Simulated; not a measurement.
# Na on Ta(110): change of the work function, part 2 of 4

How does Na on the hollow site change the work function of Ta(110) as the layer fills?

Plane-wave DFT, PBE, built-in PAW.

So far, work function, upper face (eV): step 2 (the clean slab) 4.77.

### 3. Adsorbate added, k-mesh 4×4×1, coverage 0.111 ML

System of this step: Na/Ta(110). The cell holds 37 atoms: 36 Ta and 1 Na. Cell: a = 8.600 Å, b = 8.600 Å, c = 28.006 Å, α = 90.0°, β = 90.0°, γ = 70.5°. Vacuum lies along c.

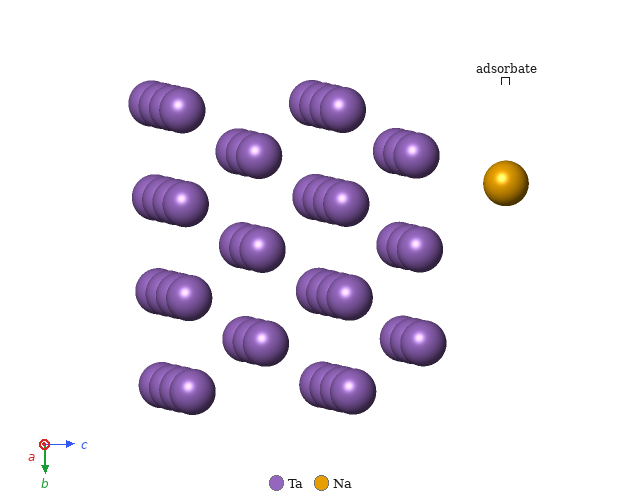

The cell of this step (tantalum purple, sodium orange). Some periodic images of atoms are drawn too.

The clean slab as it ended is repeated in the plane and the adsorbate is set on one face; the cell's size fixes the coverage, and the k-mesh shrinks with it to keep the sampling density about even. Adsorbate and upper layers relax, since the dipole depends on the height.

input.yaml

```yaml
crystal:
  lattice:
    - [7.0215703371, -4.965, 0.0]
    - [7.0215703371, 4.965, 0.0]
    - [0.0, 0.0, 28.0059202928]
  atoms:
    - { symbol: Ta, position: [0.0, 0.0, 0.3213606233] }
    - { symbol: Ta, position: [0.1666666667, 0.1666666667, 0.4049330759] }
    - { symbol: Ta, position: [0.0, 0.0, 0.4885911609] }
    - { symbol: Ta, position: [0.1666666667, 0.1666666667, 0.5689081775] }
    - { symbol: Ta, position: [0.0, 0.3333333333, 0.3213606233] }
    - { symbol: Ta, position: [0.1666666667, 0.5, 0.4049330759] }
    - { symbol: Ta, position: [0.0, 0.3333333333, 0.4885911609] }
    - { symbol: Ta, position: [0.1666666667, 0.5, 0.5689081775] }
    - { symbol: Ta, position: [0.0, 0.6666666667, 0.3213606233] }
    - { symbol: Ta, position: [0.1666666667, 0.8333333333, 0.4049330759] }
    - { symbol: Ta, position: [0.0, 0.6666666667, 0.4885911609] }
    - { symbol: Ta, position: [0.1666666667, 0.8333333333, 0.5689081775] }
    - { symbol: Ta, position: [0.3333333333, 0.0, 0.3213606233] }
    - { symbol: Ta, position: [0.5, 0.1666666667, 0.4049330759] }
    - { symbol: Ta, position: [0.3333333333, 0.0, 0.4885911609] }
    - { symbol: Ta, position: [0.5, 0.1666666667, 0.5689081775] }
    - { symbol: Ta, position: [0.3333333333, 0.3333333333, 0.3213606233] }
    - { symbol: Ta, position: [0.5, 0.5, 0.4049330759] }
    - { symbol: Ta, position: [0.3333333333, 0.3333333333, 0.4885911609] }
    - { symbol: Ta, position: [0.5, 0.5, 0.5689081775] }
    - { symbol: Ta, position: [0.3333333333, 0.6666666667, 0.3213606233] }
    - { symbol: Ta, position: [0.5, 0.8333333333, 0.4049330759] }
    - { symbol: Ta, position: [0.3333333333, 0.6666666667, 0.4885911609] }
    - { symbol: Ta, position: [0.5, 0.8333333333, 0.5689081775] }
    - { symbol: Ta, position: [0.6666666667, 0.0, 0.3213606233] }
    - { symbol: Ta, position: [0.8333333333, 0.1666666667, 0.4049330759] }
    - { symbol: Ta, position: [0.6666666667, 0.0, 0.4885911609] }
    - { symbol: Ta, position: [0.8333333333, 0.1666666667, 0.5689081775] }
    - { symbol: Ta, position: [0.6666666667, 0.3333333333, 0.3213606233] }
    - { symbol: Ta, position: [0.8333333333, 0.5, 0.4049330759] }
    - { symbol: Ta, position: [0.6666666667, 0.3333333333, 0.4885911609] }
    - { symbol: Ta, position: [0.8333333333, 0.5, 0.5689081775] }
    - { symbol: Ta, position: [0.6666666667, 0.6666666667, 0.3213606233] }
    - { symbol: Ta, position: [0.8333333333, 0.8333333333, 0.4049330759] }
    - { symbol: Ta, position: [0.6666666667, 0.6666666667, 0.4885911609] }
    - { symbol: Ta, position: [0.8333333333, 0.8333333333, 0.5689081775] }
    - { symbol: Na, position: [0.28, 0.28, 0.6786393767] }
kpoints:
  mp_grid: { grid: [4, 4, 1] }
hamiltonian:
  xc: pbe
scf:
  occupations: { method: fermi_dirac, width: 0.1 }
  convergence: { dr2_threshold: 1.0e-08 }
efield:
  axis: 3
  dipole_correction: true
  ramp_position: 0.97
  ramp_width: 0.06
relax:
  f_tol: 0.02
  max_steps: 60
  constraints:
    - { sites: [0, 1, 4, 5, 8, 9, 12, 13, 16, 17, 20, 21, 24, 25, 28, 29, 32, 33] }
output:
  write_potential: true
  write_density: true
  volumetric_format: npy
```

The run is started by

```console
$ dft run input.yaml --threads 4 --pin off --max-ram 16384MiB --backend cpu --events-out ev --progress --plain --runs-dir out
```

Numbers of over 12 decimals in the logs are rounded to 6 here.

What it wrote:

```text
[...]
Crystal: 37 atoms, lattice volume = 1952.690 Å³
Basis set: ecut = 420 eV, 38247 PW (Γ), exchange–correlation on 120×120×384 points (8 copies of the dense FFT grid, shifted against one another)
Bands: 287, of which v1, the nominal top of the filled ones, is band 239 counted from 1 (238 counted from 0)
Symmetry: 2 space group operations
[...]
k-points: 7 of 16 (time reversal used)
[...]
SCF iter   1: F=—  HF=-359028.634951 eV  |F-HF|=—  |Δ(HF+E_count)|=         —  Δρ=5.04e-3  dr2=1.23e1  ethr=1.77e-3  p=0.849 e·Å  D=7.87e-2 V/Å  ΔV_dip=-2.20 eV  dr2_dipole=2.91e0  V_vac-E_F(+/−)=2.82/5.03 eV  ⟨swp⟩=13.6  Hψ=10348  notcnv=0
[...]
SCF iter   9: F=-359028.356526 eV  HF=-359028.356526 eV  |F-HF|=4.01e-8  |Δ(HF+E_count)|=   2.09e-7  Δρ=5.61e-7  dr2=9.98e-9  ethr=2.10e-12  p=0.762 e·Å  D=7.06e-2 V/Å  ΔV_dip=-1.98 eV  dr2_dipole=2.90e-10  V_vac-E_F(+/−)=2.82/4.80 eV  ⟨swp⟩=11.3  Hψ=15856  notcnv=0
SCF 1 converged in 9 iterations: F = -359028.356526 eV  dr2 = 9.98e-9
[...]
relax step   1: F+E_penalty+E_count = -359028.35652624 eV  Δ(F+E_penalty+E_count) = +0.000e0 eV  max|allowed force component| = 4.519e-1 eV/Å  Δτ_max = 0.0000 Å  (9 SCF iters, accepted)
[...]
SCF iter   9: F=-359028.361190 eV  HF=-359028.361190 eV  |F-HF|=1.03e-8  |Δ(HF+E_count)|=   8.67e-8  Δρ=3.70e-7  dr2=5.37e-9  ethr=2.10e-12  p=0.704 e·Å  D=6.52e-2 V/Å  ΔV_dip=-1.83 eV  dr2_dipole=1.50e-10  V_vac-E_F(+/−)=2.97/4.80 eV  ⟨swp⟩=11.0  Hψ=14374  notcnv=0
SCF 2 converged in 9 iterations: F = -359028.361190 eV  dr2 = 5.37e-9
[...]
relax step   2: F+E_penalty+E_count = -359028.36118986 eV  Δ(F+E_penalty+E_count) = -4.664e-3 eV  max|allowed force component| = 3.298e-1 eV/Å  Δτ_max = 0.0863 Å  (9 SCF iters, accepted)
SCF iter   1: F=—  HF=-359028.441018 eV  |F-HF|=—  |Δ(HF+E_count)|=         —  Δρ=1.82e-3  dr2=2.92e-1  ethr=1.22e-3  p=0.704 e·Å  D=6.52e-2 V/Å  ΔV_dip=-1.83 eV  dr2_dipole=1.01e-4  V_vac-E_F(+/−)=2.98/4.81 eV  ⟨swp⟩=5.3  Hψ=3524  notcnv=0  defer=4
[...]
SCF iter   9: F=-359028.427591 eV  HF=-359028.427591 eV  |F-HF|=5.18e-9  |Δ(HF+E_count)|=   4.12e-8  Δρ=2.19e-7  dr2=2.08e-9  ethr=2.10e-12  p=0.668 e·Å  D=6.19e-2 V/Å  ΔV_dip=-1.73 eV  dr2_dipole=1.08e-10  V_vac-E_F(+/−)=3.07/4.80 eV  ⟨swp⟩=10.4  Hψ=13761  notcnv=0
SCF 3 converged in 9 iterations: F = -359028.427591 eV  dr2 = 2.08e-9
relax step   3: F+E_penalty+E_count = -359028.42759067 eV  Δ(F+E_penalty+E_count) = -6.640e-2 eV  max|allowed force component| = 9.497e-2 eV/Å  Δτ_max = 0.1184 Å  (9 SCF iters, accepted)
[...]
relax step   4: F+E_penalty+E_count = -359028.43195901 eV  Δ(F+E_penalty+E_count) = -4.368e-3 eV  max|allowed force component| = 3.678e-2 eV/Å  Δτ_max = 0.0627 Å  (7 SCF iters, accepted)
[...]
relax step   5: F+E_penalty+E_count = -359028.43683307 eV  Δ(F+E_penalty+E_count) = -4.874e-3 eV  max|allowed force component| = 4.259e-2 eV/Å  Δτ_max = 0.1619 Å  (8 SCF iters, accepted)
[...]
relax step   6: F+E_penalty+E_count = -359028.44119424 eV  Δ(F+E_penalty+E_count) = -4.361e-3 eV  max|allowed force component| = 1.480e-2 eV/Å  Δτ_max = 0.2000 Å  (8 SCF iters, accepted)
[...]
relax step   7: F+E_penalty+E_count = -359028.44312307 eV  Δ(F+E_penalty+E_count) = -1.929e-3 eV  max|allowed force component| = 2.146e-2 eV/Å  Δτ_max = 0.1952 Å  (8 SCF iters, accepted)
SCF iter   1: F=—  HF=-359028.442442 eV  |F-HF|=—  |Δ(HF+E_count)|=         —  Δρ=2.88e-4  dr2=5.77e-3  ethr=9.74e-6  p=0.645 e·Å  D=5.98e-2 V/Å  ΔV_dip=-1.67 eV  dr2_dipole=2.14e-4  V_vac-E_F(+/−)=3.13/4.80 eV  ⟨swp⟩=5.0  Hψ=4471  notcnv=0  defer=4
[...]
SCF iter   8: F=-359028.443487 eV  HF=-359028.443487 eV  |F-HF|=3.61e-9  |Δ(HF+E_count)|=   1.13e-8  Δρ=1.44e-7  dr2=9.11e-10  ethr=2.10e-12  p=0.645 e·Å  D=5.98e-2 V/Å  ΔV_dip=-1.67 eV  dr2_dipole=1.74e-10  V_vac-E_F(+/−)=3.13/4.80 eV  ⟨swp⟩=10.6  Hψ=13886  notcnv=0
SCF 8 converged in 8 iterations: F = -359028.443487 eV  dr2 = 9.11e-10
relax step   8: F+E_penalty+E_count = -359028.44348703 eV  Δ(F+E_penalty+E_count) = -3.640e-4 eV  max|allowed force component| = 8.892e-3 eV/Å  Δτ_max = 0.1148 Å  (8 SCF iters, accepted)
NSCF: frozen V_eff on 7 k-points
[...]
SCF converged after 8 iterations
Free energy (F): -359028.443487 eV
[...]
Internal energy: -359026.766154 eV  (E = F + TS)
E sigma→0 (E₀):  -359027.604821 eV
Entropy (-TS):   -1.677333 eV (-45.333 meV/atom)
Fermi energy:    3.787620 eV
Dipole field:    D = 0.059768 V/Å  (p = 0.644967 e·Å, saw-weighted, corrected)
Work function:   Φ+ = 3.1285 eV   Φ− = 4.8024 eV
[...]
--- Forces (eV/Å), atoms counted from 1 ---
  atom   1  Ta     0.00238579     0.00000000     0.42363589
  atom   2  Ta    -0.00641961     0.00000000    -0.41280598
  atom   3  Ta     0.00041198     0.00000000     0.00241946
  atom   4  Ta    -0.00187097     0.00000000     0.00464996
  atom   5  Ta     0.00094198    -0.00146256     0.43128355
  atom   6  Ta    -0.00048648    -0.01238035    -0.45324259
  atom   7  Ta     0.00423676    -0.00338632     0.00473023
  atom   8  Ta     0.00134351    -0.00275169    -0.00467111
  atom   9  Ta     0.00019071    -0.00460289     0.41939119
  atom  10  Ta     0.01700881    -0.00783153    -0.40902570
  atom  11  Ta    -0.00336741     0.00307914    -0.00069638
  atom  12  Ta    -0.00039482    -0.00078511    -0.00216146
  atom  13  Ta     0.00094198     0.00146256     0.43128355
  atom  14  Ta    -0.00048648     0.01238035    -0.45324259
  atom  15  Ta     0.00423676     0.00338632     0.00473023
  atom  16  Ta     0.00134351     0.00275169    -0.00467111
  atom  17  Ta    -0.00047551     0.00000000     0.42993220
  atom  18  Ta     0.00368124     0.00000000    -0.41216386
  atom  19  Ta     0.00646939     0.00000000    -0.00224583
  atom  20  Ta     0.00286569     0.00000000    -0.00506477
  atom  21  Ta    -0.00090968    -0.00180182     0.43193509
  atom  22  Ta    -0.01932594     0.00634196    -0.41167771
  atom  23  Ta    -0.00144510     0.00670978     0.00062776
  atom  24  Ta     0.00287191     0.00027248     0.00143718
  atom  25  Ta     0.00019071     0.00460289     0.41939119
  atom  26  Ta     0.01700881     0.00783153    -0.40902570
  atom  27  Ta    -0.00336741    -0.00307914    -0.00069638
  atom  28  Ta    -0.00039482     0.00078511    -0.00216146
  atom  29  Ta    -0.00090968     0.00180182     0.43193509
  atom  30  Ta    -0.01932594    -0.00634196    -0.41167771
  atom  31  Ta    -0.00144510    -0.00670978     0.00062776
  atom  32  Ta     0.00287191    -0.00027248     0.00143718
  atom  33  Ta    -0.00164270     0.00000000     0.42366735
  atom  34  Ta    -0.00006160     0.00000000    -0.46996367
  atom  35  Ta    -0.00889224     0.00000000     0.00150481
  atom  36  Ta     0.00251837     0.00000000    -0.00250835
  atom  37  Na    -0.00029176     0.00000000     0.00310251
  max |Σ_I F_I| component: 1.98e-5 eV/Å
--- Band table (eV; the first three rows and the last of 7) ---
  k-point 0: bands = [... 235 lower, 3.6625, 3.6685, 3.7322, 3.7332, 3.7343, 3.7362, 3.9157, 3.9390, ... 44 higher]
  k-point 1: bands = [... 235 lower, 3.6238, 3.6971, 3.7438, 3.7922, 3.8919, 3.8989, 3.9791, 4.0064, ... 44 higher]
  k-point 2: bands = [... 235 lower, 3.6501, 3.7248, 3.7632, 3.7898, 3.8088, 3.8285, 3.8370, 3.9112, ... 44 higher]
  k-point 6: bands = [... 235 lower, 3.6300, 3.6346, 3.6373, 3.8037, 3.8179, 3.8673, 3.8873, 3.8987, ... 44 higher]
--- Relaxed structure (8 steps of the walk, 8 accepted, 0 SCFs on fresh bases) ---
  F+E_penalty+E_count = -359028.44348703 eV   max|allowed force component| = 8.892e-3 eV/Å
  atoms:
    - { symbol: Ta, position: [0.0, 0.0, 0.3213606233] }
    - { symbol: Ta, position: [0.1666666667, 0.1666666667, 0.404933] }
    - { symbol: Ta, position: [-0.000168057, -0.000168057, 0.488600] }
    - { symbol: Ta, position: [0.167151, 0.167151, 0.569624] }
    - { symbol: Ta, position: [0.0, 0.3333333333, 0.3213606233] }
    - { symbol: Ta, position: [0.1666666667, 0.5, 0.404933] }
    - { symbol: Ta, position: [-0.000288041, 0.333390, 0.488683] }
    - { symbol: Ta, position: [0.165187, 0.501306, 0.568672] }
    - { symbol: Ta, position: [0.0, 0.6666666667, 0.3213606233] }
    - { symbol: Ta, position: [0.166667, 0.833333, 0.404933] }
    - { symbol: Ta, position: [-0.000938183, 0.667588, 0.488083] }
    - { symbol: Ta, position: [0.166349, 0.833007, 0.569717] }
    - { symbol: Ta, position: [0.3333333333, 0.0, 0.3213606233] }
    - { symbol: Ta, position: [0.5, 0.1666666667, 0.404933] }
    - { symbol: Ta, position: [0.333390, -0.000288041, 0.488683] }
    - { symbol: Ta, position: [0.501306, 0.165187, 0.568672] }
    - { symbol: Ta, position: [0.3333333333, 0.3333333333, 0.3213606233] }
    - { symbol: Ta, position: [0.5, 0.5, 0.404933] }
    - { symbol: Ta, position: [0.333217, 0.333217, 0.488482] }
    - { symbol: Ta, position: [0.499332, 0.499332, 0.569704] }
    - { symbol: Ta, position: [0.333333, 0.6666666667, 0.3213606233] }
    - { symbol: Ta, position: [0.5, 0.833333, 0.404933] }
    - { symbol: Ta, position: [0.333318, 0.666659, 0.488714] }
    - { symbol: Ta, position: [0.500147, 0.833474, 0.569704] }
    - { symbol: Ta, position: [0.6666666667, 0.0, 0.3213606233] }
    - { symbol: Ta, position: [0.833333, 0.166667, 0.404933] }
    - { symbol: Ta, position: [0.667588, -0.000938183, 0.488083] }
    - { symbol: Ta, position: [0.833007, 0.166349, 0.569717] }
    - { symbol: Ta, position: [0.6666666667, 0.333333, 0.3213606233] }
    - { symbol: Ta, position: [0.833333, 0.5, 0.404933] }
    - { symbol: Ta, position: [0.666659, 0.333318, 0.488714] }
    - { symbol: Ta, position: [0.833474, 0.500147, 0.569704] }
    - { symbol: Ta, position: [0.6666666667, 0.6666666667, 0.3213606233] }
    - { symbol: Ta, position: [0.8333333333, 0.8333333333, 0.404933] }
    - { symbol: Ta, position: [0.666821, 0.666821, 0.488600] }
    - { symbol: Ta, position: [0.833244, 0.833244, 0.569468] }
    - { symbol: Na, position: [0.333157, 0.333157, 0.669249] }
```

Wall time 21 min (4 threads of Arm Neoverse V1, shared host); peak memory 10 GiB; 85 min of CPU time.

Step by step:

```csv
step,energy less that of the first step (eV),largest force component (eV/Å)
1,0.0000,0.4519
2,-0.0047,0.3298
3,-0.0711,0.0950
4,-0.0754,0.0368
5,-0.0803,0.0426
6,-0.0847,0.0148
7,-0.0866,0.0215
8,-0.0870,0.0089
```

The run keeps the 2 symmetry operations that it works with, so distortions that break them were not tested.

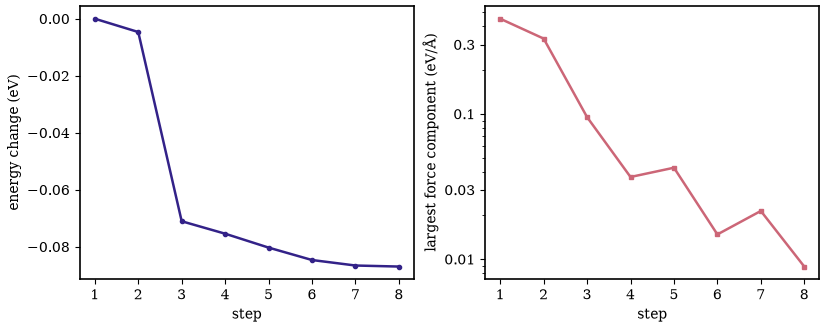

Energy and largest force along the relaxation.

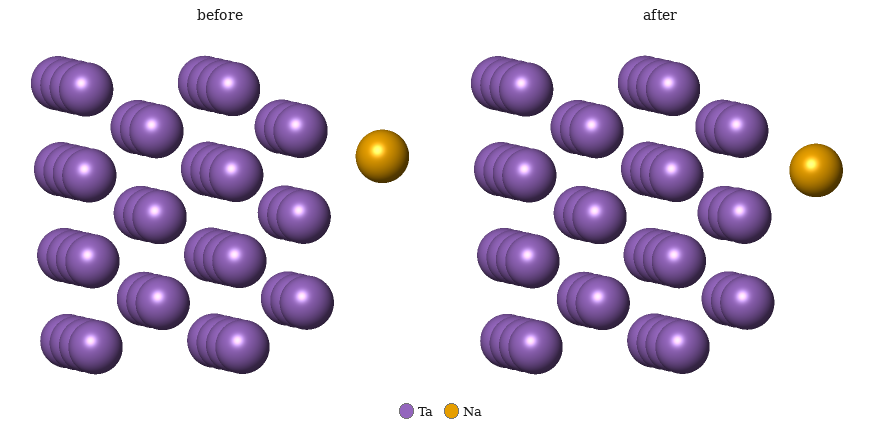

The structure before and after the relaxation, drawn at the same scale.

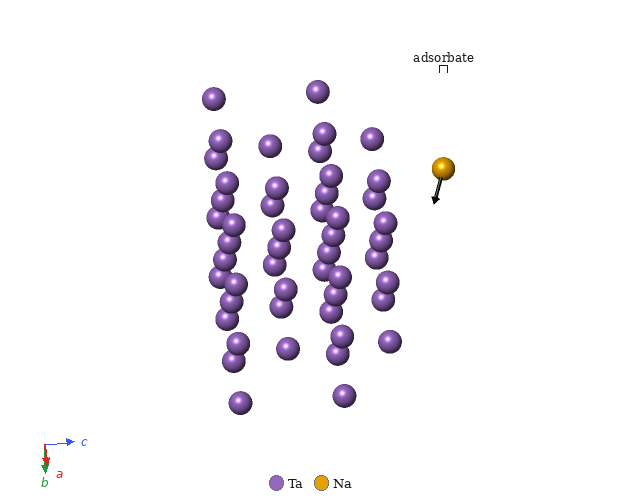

Displacements in the relaxation, exaggerated; the longest in the cell stands for 0.79 Å. Some periodic images of atoms are drawn too.

The atoms that moved most (Å):

```csv
atom,dx,dy,dz,length
Na37,0.746,0.000,-0.263,0.791
Ta20,-0.009,0.000,0.022,0.024
Ta28,-0.005,0.000,0.023,0.023
Ta12,-0.005,0.000,0.023,0.023
Ta32,0.002,0.000,0.022,0.022
Ta24,0.002,0.000,0.022,0.022
Ta4,0.007,0.000,0.020,0.021
Ta27,0.000,-0.009,-0.014,0.017
```

Final coordinates:

```
Ta Na
1.0
     7.02157   -4.96500    0.00000
     7.02157    4.96500    0.00000
     0.00000    0.00000   28.00592
Ta Na
36 1
Direct
  0.00000 0.00000 0.32136
  0.16667 0.16667 0.40493
  0.99983 0.99983 0.48860
  0.16715 0.16715 0.56962
  0.00000 0.33333 0.32136
  0.16667 0.50000 0.40493
  0.99971 0.33339 0.48868
  0.16519 0.50131 0.56867
  0.00000 0.66667 0.32136
  0.16667 0.83333 0.40493
  0.99906 0.66759 0.48808
  0.16635 0.83301 0.56972
  0.33333 0.00000 0.32136
  0.50000 0.16667 0.40493
  0.33339 0.99971 0.48868
  0.50131 0.16519 0.56867
  0.33333 0.33333 0.32136
  0.50000 0.50000 0.40493
  0.33322 0.33322 0.48848
  0.49933 0.49933 0.56970
  0.33333 0.66667 0.32136
  0.50000 0.83333 0.40493
  0.33332 0.66666 0.48871
  0.50015 0.83347 0.56970
  0.66667 0.00000 0.32136
  0.83333 0.16667 0.40493
  0.66759 0.99906 0.48808
  0.83301 0.16635 0.56972
  0.66667 0.33333 0.32136
  0.83333 0.50000 0.40493
  0.66666 0.33332 0.48871
  0.83347 0.50015 0.56970
  0.66667 0.66667 0.32136
  0.83333 0.83333 0.40493
  0.66682 0.66682 0.48860
  0.83324 0.83324 0.56947
  0.33316 0.33316 0.66925
```

Numbers from this step:

```
energy at zero smearing        : -359027.6048 eV
work function, upper face      : 3.129 eV
work function, lower face      : 4.802 eV
dipole along the normal        : 0.6450 e·Å
step between the vacuum levels : -1.674 eV
```

Running mean over 2.341 Å of the planar mean; the ramp of the sawtooth is left out. Electron's electrostatic potential energy less the Fermi level against z:

```csv
z (Å),electron's electrostatic potential energy less the Fermi level (eV)
4,4.80
5,4.78
6,4.61
7,2.97
8,-5.20
9,-10.1
10,-10.0
11,-9.98
12,-9.97
13,-9.97
14,-10.2
15,-10.7
16,-10.1
17,-4.83
18,2.11
19,2.87
20,2.95
21,3.11
22,3.13
23,3.13
24,3.13
```

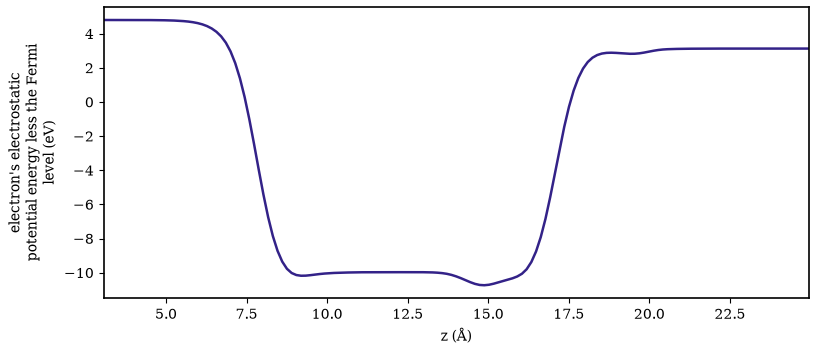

Electron's electrostatic potential energy less the Fermi level, plotted against z.

The relaxation took 8 steps and lowered the energy by 0.087 eV; the largest force on the free atoms ends at 0.0089 eV/Å.

The covered face has 3.13 eV, -1.64 eV against the clean one; the bare back face has moved by -0.02 eV, a measure of how thin the slab is.

(Part 2 of 4 ends here.)

[Logs are printed without paths, hosts, clocks, repeated set-up lines and the standing remarks that a program may print on its own settings, such as how far it seeks lower states.]

[Hosts, paths, dates, database ids (printed as entryN), source tags and the programs' standing remarks are cut or masked in the printed files.]

[Maps of the electrostatic potential energy from the program leave out the sawtooth potential of an applied field or a dipole correction, so their vacuum need not be flat; planar profiles and work functions include it.]
